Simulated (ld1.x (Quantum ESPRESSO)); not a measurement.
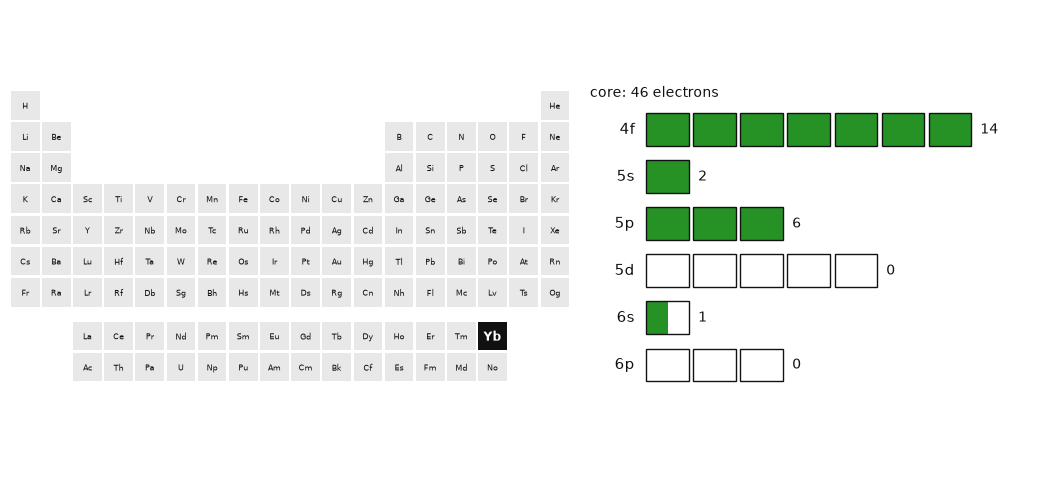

Left, the place of ytterbium in the periodic table; right, the valence shells of the reference configuration: a box for each of the 2l + 1 orbitals, shaded by the share of the shell that is filled, with the electron count at the right.

**Run report: Yb, pseudopotential generation**

- system: ytterbium (Yb, Z = 70), core [Kr] 4d10, reference valence 4f14 5s2 5p6 5d0 6s1 6p0 (an ion of charge +1), valence charge 24.
- method: TM potential, PBE, scalar-relativistic, made with ld1.x (Quantum ESPRESSO) 7.5

**Input file**
```
 &input
   title='Yb', zed=70., rel=1, dft='PBE', iswitch=3,
   config='[Xe] 4f14 5d0 6s1 6p0',
   nld=4, rlderiv=2.60, eminld=-7.0, emaxld=5.0, deld=0.02
 /
 &inputp
   pseudotype=2, tm=.true., lloc=0,
   nlcc=.false.,
   file_pseudopw='Yb.UPF', file_wfcaegen='ae.wfc', file_wfcncgen='nc.wfc', file_beta='beta', file_chi='chi'
 /
4
5P  2  1   6.00   0.00  0.60  0.60  0.0
5D  3  2   0.00   0.00  2.40  2.40  0.0
4F  4  3  14.00   0.00  1.30  1.30  0.0
5S  1  0   2.00   0.00  1.10  1.10  0.0
 &test
   configts(1)='4f14 5s2 5p6 5d0 6s1 6p0'
 /
```

Hardware: 1 CPU thread, shared host.

Run as:
```bash
ld1.x < Yb.in > Yb.out
```

**Log**
```
     Program LD1 v.7.5
     --------------------------- All-electron run ----------------------------

     Yb
     scalar relativistic calculation

     atomic number is 70.00
     dft =PBE   lsd =0 sic =0 latt =0  beta=0.20 tr2=1.0E-14
     Exchange-correlation= PBE
                           (   1   4   3   4   0   0   0)
     mesh =1269 r(mesh) =  99.63413 a.u. xmin = -7.00 dx = 0.01250
     1 Ry =  13.60569312 eV, c = 137.03599908

     n l     nl                  e(Ry)          e(Ha)          e(eV)
     1 0     1S 1( 2.00)     -4501.9811     -2250.9905    -61252.5730
     2 0     2S 1( 2.00)      -763.1497      -381.5749    -10383.1812
     2 1     2P 1( 6.00)      -672.5834      -336.2917     -9150.9628
     3 0     3S 1( 2.00)      -172.3927       -86.1963     -2345.5219
     3 1     3P 1( 6.00)      -145.0970       -72.5485     -1974.1458
     4 0     4S 1( 2.00)       -34.3105       -17.1553      -466.8186
     4 1     4P 1( 6.00)       -25.3537       -12.6769      -344.9551
     3 2     3D 1(10.00)      -111.8909       -55.9454     -1522.3526
     5 0     5S 1( 2.00)        -4.5371        -2.2686       -61.7305
     5 1     5P 1( 6.00)        -2.5148        -1.2574       -34.2158
     4 2     4D 1(10.00)       -13.5711        -6.7855      -184.6440
     4 3     4F 1(14.00)        -0.7159        -0.3580        -9.7407
     5 2     5D 1( 0.00)        -0.4747        -0.2374        -6.4587
     6 0     6S 1( 1.00)        -0.6817        -0.3408        -9.2744
     6 1     6P 1( 0.00)        -0.4064        -0.2032        -5.5297

     final scf error:  5.1E-15 reached in  43 iterations

     Etot =  -28119.138079 Ry,  -14059.569039 Ha, -382580.363581 eV

     Ekin =   30647.764843 Ry,   15323.882422 Ha,  416984.083362 eV
     Encl =  -69189.645969 Ry,  -34594.822984 Ha, -941373.090342 eV
     Eh   =   11008.011523 Ry,    5504.005762 Ha,  149771.626680 eV
     Exc  =    -585.268476 Ry,    -292.634238 Ha,   -7962.983281 eV

     normalization and overlap integrals

     s(1S/1S) =  1.000000  <r> =   0.0197  <r2> =    0.0005  r(max) =   0.0123
     s(2S/2S) =  1.000000  <r> =   0.0833  <r2> =    0.0082  r(max) =   0.0708
     s(2P/2P) =  1.000000  <r> =   0.0741  <r2> =    0.0067  r(max) =   0.0572
     s(3S/3S) =  1.000000  <r> =   0.2167  <r2> =    0.0537  r(max) =   0.1997
     s(3P/3P) =  1.000000  <r> =   0.2162  <r2> =    0.0542  r(max) =   0.1972
     s(4S/4S) =  1.000000  <r> =   0.4879  <r2> =    0.2688  r(max) =   0.4557
     s(4P/4P) =  1.000000  <r> =   0.5183  <r2> =    0.3057  r(max) =   0.4790
     s(3D/3D) =  1.000000  <r> =   0.1961  <r2> =    0.0451  r(max) =   0.1595
     s(5S/5S) =  1.000000  <r> =   1.2081  <r2> =    1.6460  r(max) =   1.0661
     s(5P/5P) =  1.000000  <r> =   1.4473  <r2> =    2.3921  r(max) =   1.2386
     s(4D/4D) =  1.000000  <r> =   0.5601  <r2> =    0.3644  r(max) =   0.4912
     s(4F/4F) =  1.000000  <r> =   0.7861  <r2> =    0.8607  r(max) =   0.4851
     s(5D/5D) =  1.000000  <r> =   2.8126  <r2> =    9.7017  r(max) =   1.9670
     s(6S/6S) =  1.000000  <r> =   3.5435  <r2> =   14.1724  r(max) =   3.0465
     s(6P/6P) =  1.000000  <r> =   4.6853  <r2> =   24.7785  r(max) =   4.0613

     ------------------------ End of All-electron run ------------------------

     --------------------- Generating NC pseudopotential ---------------------

      Generating local pot.: lloc=0, matching radius rcloc =   1.1000

      Wfc   5P  rcut= 0.607  Using Troullier-Martins method

      Wfc   5D  rcut= 2.402  Using Troullier-Martins method

      Wfc   4F  rcut= 1.286  Using Troullier-Martins method

       Warning: n=2, l=1 expected 0 nodes, found 3
       Setting wfc to zero for this iteration
       (This warning will only be printed once per wavefunction)

     ------------------- End of pseudopotential generation -------------------

     --------------------------- All-electron run ----------------------------

     Yb
     scalar relativistic calculation

     atomic number is 70.00
     dft =PBE   lsd =0 sic =0 latt =0  beta=0.20 tr2=1.0E-14
     Exchange-correlation= PBE
                           (   1   4   3   4   0   0   0)
     mesh =1269 r(mesh) =  99.63413 a.u. xmin = -7.00 dx = 0.01250
     1 Ry =  13.60569312 eV, c = 137.03599908

     n l     nl                  e(Ry)          e(Ha)          e(eV)
     1 0     1S 1( 2.00)     -4501.9811     -2250.9905    -61252.5730
     2 0     2S 1( 2.00)      -763.1497      -381.5749    -10383.1812
     2 1     2P 1( 6.00)      -672.5834      -336.2917     -9150.9628
     3 0     3S 1( 2.00)      -172.3927       -86.1963     -2345.5219
     3 1     3P 1( 6.00)      -145.0970       -72.5485     -1974.1458
     4 0     4S 1( 2.00)       -34.3105       -17.1553      -466.8186
     4 1     4P 1( 6.00)       -25.3537       -12.6769      -344.9551
     3 2     3D 1(10.00)      -111.8909       -55.9454     -1522.3526
     5 0     5S 1( 2.00)        -4.5371        -2.2686       -61.7305
     5 1     5P 1( 6.00)        -2.5148        -1.2574       -34.2158
     4 2     4D 1(10.00)       -13.5711        -6.7855      -184.6440
     4 3     4F 1(14.00)        -0.7159        -0.3580        -9.7407
     5 2     5D 1( 0.00)        -0.4747        -0.2374        -6.4587
     6 0     6S 1( 1.00)        -0.6817        -0.3408        -9.2744
     6 1     6P 1( 0.00)        -0.4064        -0.2032        -5.5297

     final scf error:  5.1E-15 reached in  43 iterations

     Etot =  -28119.138079 Ry,  -14059.569039 Ha, -382580.363581 eV

     Ekin =   30647.764843 Ry,   15323.882422 Ha,  416984.083362 eV
     Encl =  -69189.645969 Ry,  -34594.822984 Ha, -941373.090342 eV
     Eh   =   11008.011523 Ry,    5504.005762 Ha,  149771.626680 eV
     Exc  =    -585.268476 Ry,    -292.634238 Ha,   -7962.983281 eV

     normalization and overlap integrals

     s(1S/1S) =  1.000000  <r> =   0.0197  <r2> =    0.0005  r(max) =   0.0123
     s(2S/2S) =  1.000000  <r> =   0.0833  <r2> =    0.0082  r(max) =   0.0708
     s(2P/2P) =  1.000000  <r> =   0.0741  <r2> =    0.0067  r(max) =   0.0572
     s(3S/3S) =  1.000000  <r> =   0.2167  <r2> =    0.0537  r(max) =   0.1997
     s(3P/3P) =  1.000000  <r> =   0.2162  <r2> =    0.0542  r(max) =   0.1972
     s(4S/4S) =  1.000000  <r> =   0.4879  <r2> =    0.2688  r(max) =   0.4557
     s(4P/4P) =  1.000000  <r> =   0.5183  <r2> =    0.3057  r(max) =   0.4790
     s(3D/3D) =  1.000000  <r> =   0.1961  <r2> =    0.0451  r(max) =   0.1595
     s(5S/5S) =  1.000000  <r> =   1.2081  <r2> =    1.6460  r(max) =   1.0661
     s(5P/5P) =  1.000000  <r> =   1.4473  <r2> =    2.3921  r(max) =   1.2386
     s(4D/4D) =  1.000000  <r> =   0.5601  <r2> =    0.3644  r(max) =   0.4912
     s(4F/4F) =  1.000000  <r> =   0.7861  <r2> =    0.8607  r(max) =   0.4851
     s(5D/5D) =  1.000000  <r> =   2.8126  <r2> =    9.7017  r(max) =   1.9670
     s(6S/6S) =  1.000000  <r> =   3.5435  <r2> =   14.1724  r(max) =   3.0465
     s(6P/6P) =  1.000000  <r> =   4.6853  <r2> =   24.7785  r(max) =   4.0613

     ------------------------ End of All-electron run ------------------------

     Computing logarithmic derivative in   2.60589

       Warning: n=2, l=0 expected 1 nodes, found 0
       Setting wfc to zero for this iteration
       (This warning will only be printed once per wavefunction)

       Warning: n=4, l=3 expected 0 nodes, found 1
       Setting wfc to zero for this iteration
       (This warning will only be printed once per wavefunction)

       Warning: n=1, l=0 expected 0 nodes, found 1
       Setting wfc to zero for this iteration
       (This warning will only be printed once per wavefunction)

     Message from routine run_pseudo:
     Warning: convergence not achieved

       Warning: n=3, l=2 expected 0 nodes, found 3
       Setting wfc to zero for this iteration
       (This warning will only be printed once per wavefunction)

       Warning: n=3, l=1 expected 1 nodes, found 3
       Setting wfc to zero for this iteration
       (This warning will only be printed once per wavefunction)

     Computing logarithmic derivative in   2.60589
     Computing the partial wave expansion
       no projector for channel:   0
     R is outside the sphere for l=    1 j= 0.00
     R is outside the sphere for l=    2 j= 0.00
     R is outside the sphere for l=    3 j= 0.00

     ---------------------- Testing the pseudopotential ----------------------

     Yb
     scalar relativistic calculation

     atomic number is 70.00   valence charge is 24.00
     dft =PBE   lsd =0 sic =0 latt =0  beta=0.20 tr2=1.0E-14
     mesh =1269 r(mesh) =  99.63413 xmin = -7.00 dx = 0.01250

     n l     nl             e AE (Ry)        e PS (Ry)    De AE-PS (Ry)
     4 3     4F   1(14.00)       -0.71593       -0.00580       -0.71013  !
     1 0     5S   1( 2.00)       -4.53711       -0.00000       -4.53711  !
     2 1     5P   1( 6.00)       -2.51482       -0.07100       -2.44381  !
     3 2     5D   1( 0.00)       -0.47471       -0.47471        0.00000
     2 0     6S   1( 1.00)       -0.68165       -0.06135       -0.62030  !
     3 1     6P   1( 0.00)       -0.40642       -0.40642        0.00000

     eps = 2.8E+00  iter =201

     Etot =  -28119.138079 Ry,  -14059.569039 Ha, -382580.363581 eV
     Etotps =    -6.027145 Ry,      -3.013573 Ha,     -82.003488 eV

     Ekin =      59.031927 Ry,      29.515963 Ha,     803.170282 eV
     Encl =     -67.956673 Ry,     -33.978337 Ha,    -924.597642 eV
     Ehrt =       6.486832 Ry,       3.243416 Ha,      88.257850 eV
     Ecxc =      -3.589231 Ry,      -1.794616 Ha,     -48.833979 eV

     ---------------------- End of pseudopotential test ----------------------
```

**What the run reported**

| quantity | value |
| --- | --- |
| outcome | not converged |
| wall time | 3.9 s |

**Diagnosis**

The pseudo-atom did not reach self-consistency. The 5p radius (0.600 bohr) lies inside the outermost all-electron node (0.623 bohr).
